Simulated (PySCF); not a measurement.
**Run report: BNH₆, geometry relaxation**

The run: geometry relaxation of BNH₆. Method and program: PBE0-D3(BJ)/def2-SVP geometry optimisation, gas phase (PySCF 2.14.0).

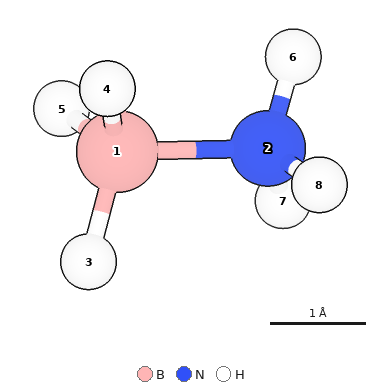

The starting structure (ball-and-stick view, seen at a tilt; atoms are numbered from 1 in the order of the input). Bond lengths as drawn: B–H 1.16 to 1.21 Å, B–N 1.63 Å and H–N 1.01 to 1.02 Å.

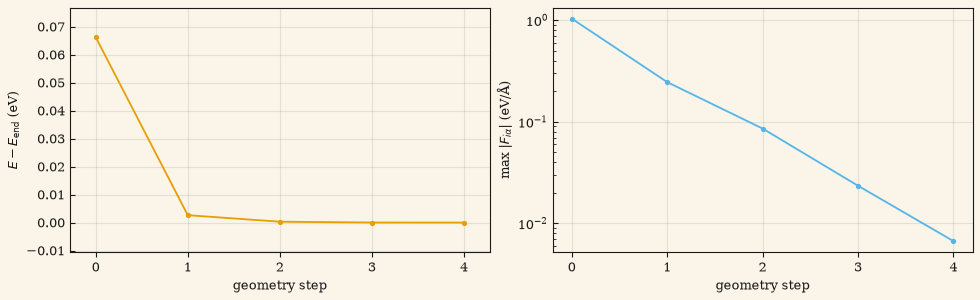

Progress of the relaxation, step by step (steps are counted from 0).

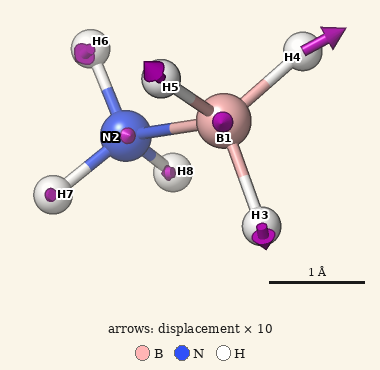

The starting structure with the displacements as pink arrows, magnified 10 times (ball-and-stick view, seen at an oblique angle). The two geometries are laid on each other by the best rigid fit. The energy falls by 0.066 eV in 4 geometry steps. Largest force component: 1 eV/Å at the start, 0.0067 eV/Å at the end. The atom that moves furthest after the best rigid fit is H4 (0.053 Å). By element the largest moves are H 0.053 Å, B 0.026 Å, N 0.016 Å. Distances before and after: B1–H4 1.164 → 1.224 Å, B1–H3 1.211 → 1.225 Å, N2–H8 1.010 → 1.020 Å, N2–H6 1.015 → 1.020 Å. Among the angles that change: H3–B1–H5 110.0° → 113.2°, B1–N2–H6 108.5° → 111.2°, H6–N2–H8 110.3° → 107.7°. (Atoms are counted from 1 in the order of the input.)

The input that produced these results follows, with the program's output.

**Input**
```
{"job": {"xc": "PBE0", "basis": "def2-SVP", "d3": "d3bj", "grid": 1, "shake": 0.01, "kind": "geom"}, "charge": 0, "multiplicity": 1}
B     -0.806190     0.013960     0.056820
N      0.820390    -0.041970    -0.061300
H     -1.253930    -0.250420    -1.037130
H     -1.094300    -0.747920     0.887910
H     -1.075320     1.156290     0.349520
H      1.217100     0.208560     0.839240
H      1.142530     0.617680    -0.765800
H      1.104840    -0.975310    -0.321740
```

The first line tells a small driver script what to run in PySCF; the rest is the geometry in Å.

Launch command:
```bash
OMP_NUM_THREADS=1 python <driver script> task.json out
```

**What the program printed**
```
step   0  E = -83.04138452  max force = 0.020179
step   1  E = -83.04372262  max force = 0.004788
step   2  E = -83.04380840  max force = 0.001670
step   3  E = -83.04381894  max force = 0.000457
step   4  E = -83.04381956  max force = 0.000130
optimisation converged
```

**Trajectory as extended XYZ (Å, eV, eV/Å), 5 frames, from step=0 to step=4**
```
8
Properties=species:S:1:pos:R:3:forces:R:3 step=0 energy=-2259.67117
B    -0.8062    0.0140    0.0568    0.2693   0.8911  -0.8752
N     0.8204   -0.0420   -0.0613   -0.5948   0.3324  -0.0273
H    -1.2539   -0.2504   -1.0371    0.0032  -0.2013  -0.2937
H    -1.0943   -0.7479    0.8879   -0.3569  -1.0128   1.0376
H    -1.0753    1.1563    0.3495   -0.0066   0.3565   0.1693
H     1.2171    0.2086    0.8392    0.2443  -0.0327   0.0769
H     1.1425    0.6177   -0.7658    0.1376   0.0162  -0.0304
H     1.1048   -0.9753   -0.3217    0.3039  -0.3494  -0.0572
8
Properties=species:S:1:pos:R:3:forces:R:3 step=1 energy=-2259.73479
B    -0.7880   -0.0232    0.1371   -0.1471  -0.1958   0.2462
N     0.8307   -0.0955    0.0053    0.2217  -0.0690  -0.0045
H    -1.2275   -0.3332   -0.9596   -0.0069  -0.0286  -0.0614
H    -1.0824   -0.8314    1.0250    0.0501   0.1389  -0.1712
H    -1.0442    1.1310    0.4451    0.0052   0.0662   0.0135
H     1.2881    0.1495    0.8861   -0.0497   0.0059  -0.0520
H     1.1707    0.5511   -0.7085   -0.0001  -0.0205   0.0187
H     1.1502   -1.0335   -0.2506   -0.0733   0.1030   0.0106
8
Properties=species:S:1:pos:R:3:forces:R:3 step=2 energy=-2259.73713
B    -0.7903   -0.0248    0.1400   -0.0786  -0.0423   0.0703
N     0.8330   -0.0955    0.0055    0.0859   0.0000  -0.0074
H    -1.2272   -0.3370   -0.9602    0.0060  -0.0032  -0.0092
H    -1.0826   -0.8286    1.0209    0.0192   0.0338  -0.0476
H    -1.0442    1.1329    0.4479    0.0071   0.0080  -0.0052
H     1.2885    0.1503    0.8853   -0.0123   0.0049  -0.0004
H     1.1734    0.5498   -0.7084   -0.0067  -0.0029   0.0022
H     1.1469   -1.0324   -0.2511   -0.0206   0.0016  -0.0027
8
Properties=species:S:1:pos:R:3:forces:R:3 step=3 energy=-2259.73741
B    -0.7920   -0.0249    0.1416   -0.0201   0.0108  -0.0027
N     0.8345   -0.0956    0.0057    0.0235   0.0052  -0.0013
H    -1.2262   -0.3379   -0.9601    0.0026   0.0025   0.0020
H    -1.0821   -0.8276    1.0192    0.0007  -0.0083   0.0059
H    -1.0440    1.1340    0.4481    0.0022  -0.0035  -0.0052
H     1.2890    0.1508    0.8856   -0.0012  -0.0013   0.0010
H     1.1740    0.5492   -0.7088   -0.0045  -0.0009  -0.0004
H     1.1443   -1.0333   -0.2512   -0.0032  -0.0045   0.0007
8
Properties=species:S:1:pos:R:3:forces:R:3 step=4 energy=-2259.73743
B    -0.7925   -0.0245    0.1418   -0.0054   0.0065  -0.0040
N     0.8349   -0.0957    0.0058    0.0067   0.0020   0.0000
H    -1.2260   -0.3375   -0.9601    0.0009   0.0012   0.0010
H    -1.0822   -0.8275    1.0194   -0.0004  -0.0051   0.0047
H    -1.0438    1.1346    0.4475    0.0008  -0.0013  -0.0022
H     1.2895    0.1506    0.8856    0.0001  -0.0009   0.0004
H     1.1741    0.5487   -0.7091   -0.0017  -0.0006  -0.0007
H     1.1436   -1.0339   -0.2509   -0.0009  -0.0018   0.0008
```

**Results in brief**

- outcome: converged
- total energy: −83.043820 hartree
- dipole moment: 5.74 D
- point group: C3v
- hardware: 1 CPU thread, shared host
- wall time: 3.6 s
- peak memory: 0.28 GiB

Hardware: one thread of Arm Neoverse V1. The machine was shared with other jobs.
